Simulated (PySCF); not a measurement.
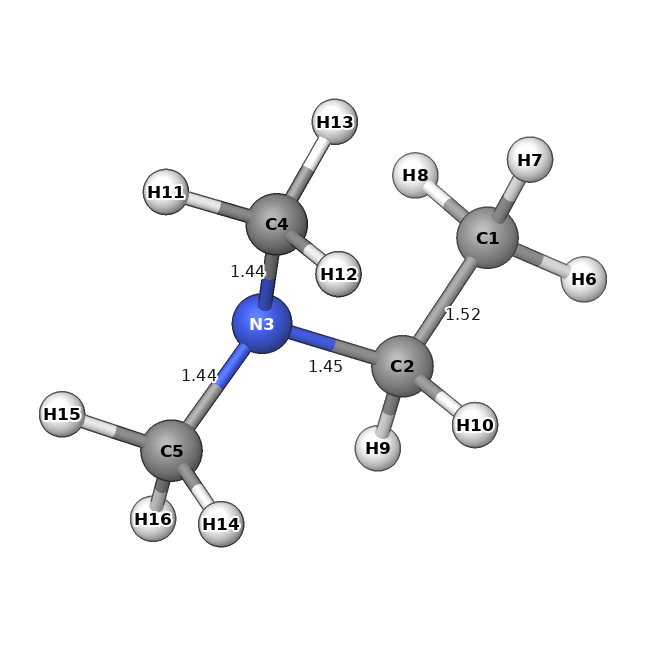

The numbers beside the sticks are distances in Å. Sticks don't show bond order. The geometry was computed by an optimisation with PBE0-D3(BJ)/def2-SVP. No frequency run is at hand to confirm it as a minimum.

### Assign a bond order to each marked bond.

C1–C2 single; C2–N3 single; N3–C4 single; N3–C5 single.

### Write the SMILES.

CCN(C)C

Run time: the PBE0-D3(BJ)/def2-SVP geometry optimisation behind this (16 atoms in its input) took 39 s (wall time) on one thread (processor not recorded).
